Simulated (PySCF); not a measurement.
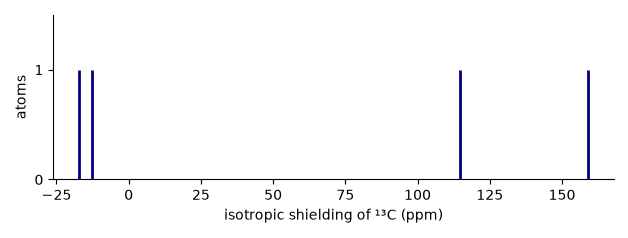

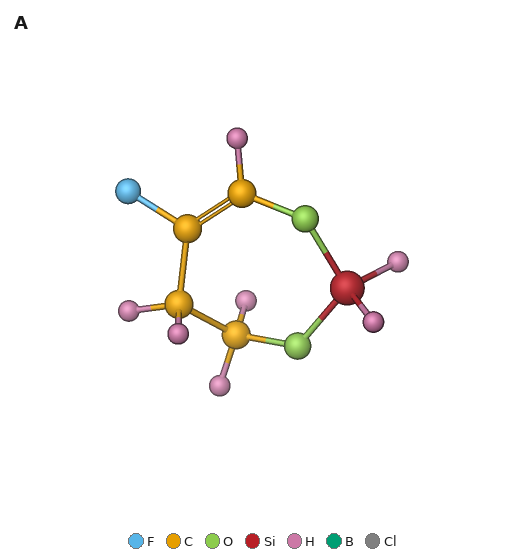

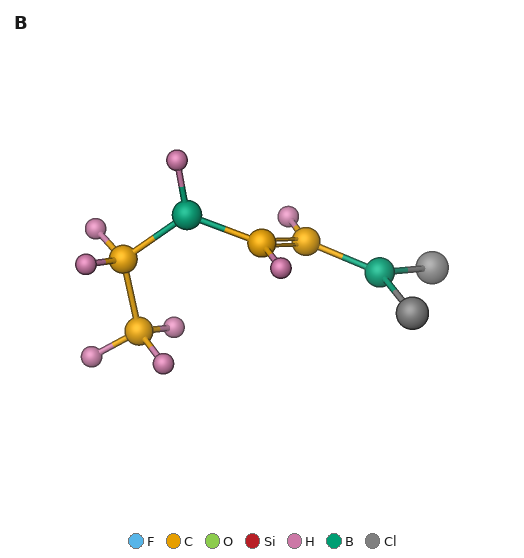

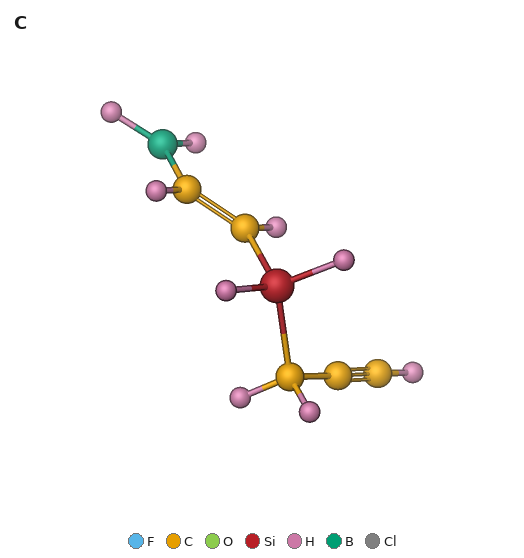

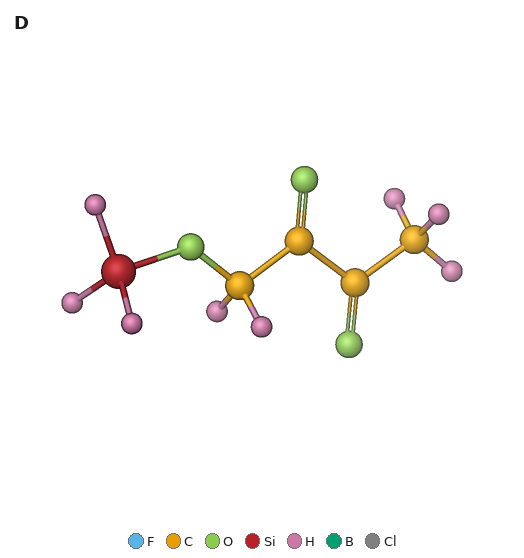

The sticks are computed shieldings of one of the molecules, for one fixed geometry (GFN2-xTB) with near-equal lines merged to their mean. Low shielding means a high chemical shift. Method: GIAO PBE0/pcSseg-1 NMR shielding, non-relativistic, gas phase (PySCF 2.14.0).

Which molecule gives this pattern?

Answer. D, `CC(=O)C(=O)CO[SiH3]`. Its 4 C atoms give lines at −17.3, −12.8, 114.8, 159.1 ppm.

The geometry is semi-empirical. Around B, Si such bond lengths and angles can be off by a tenth of an ångström or more and by several degrees, and values that hang on the shape move with them.

Cost: 4 timed runs behind this (PBE0/pcSseg-1 NMR shielding; inputs of 15 to 16 atoms) took 43 to 57 s of wall time each, on one thread of Arm Neoverse N1. The hosts were shared with other jobs, which can slow a run.
